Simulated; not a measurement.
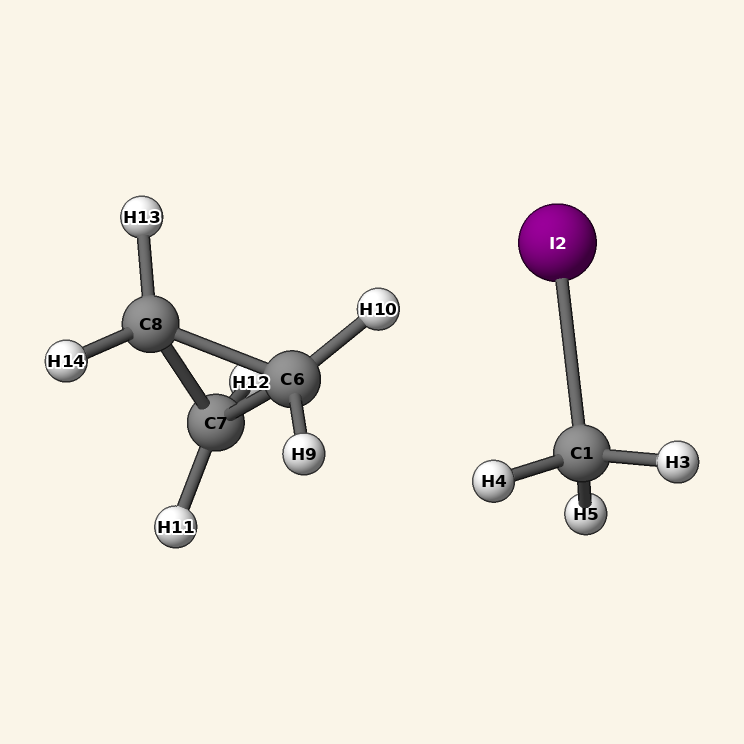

The questions are on Mulliken charges. The computed structure is the end point of a PBE0-D4/def2-TZVP optimisation. Level of theory: RKS PBE0-D4/def2-TZVP, core potentials on I.

Q: Which atom carries the highest charge (most positive or least negative)?

A: H4 (0.18 e).

Q: And the lowest?

A: C1 (−0.42 e).

Give the Mulliken charges atom by atom.

```tsv
atom	value (e)
C1	−0.42
I2	−0.07
H3	0.16
H4	0.18
H5	0.16
C6	−0.27
C7	−0.27
C8	−0.21
H9	0.12
H10	0.14
H11	0.12
H12	0.14
H13	0.12
H14	0.12
```

Mulliken values depend strongly on the basis set and can even reverse the polarity of a bond.

Time and hardware: the PBE0-D4/def2-TZVP relaxation behind this (14 atoms in its input) took 45 s on one NVIDIA H100 GPU, with 3 threads (processor not recorded). The GPU was shared, and the program was a development build.
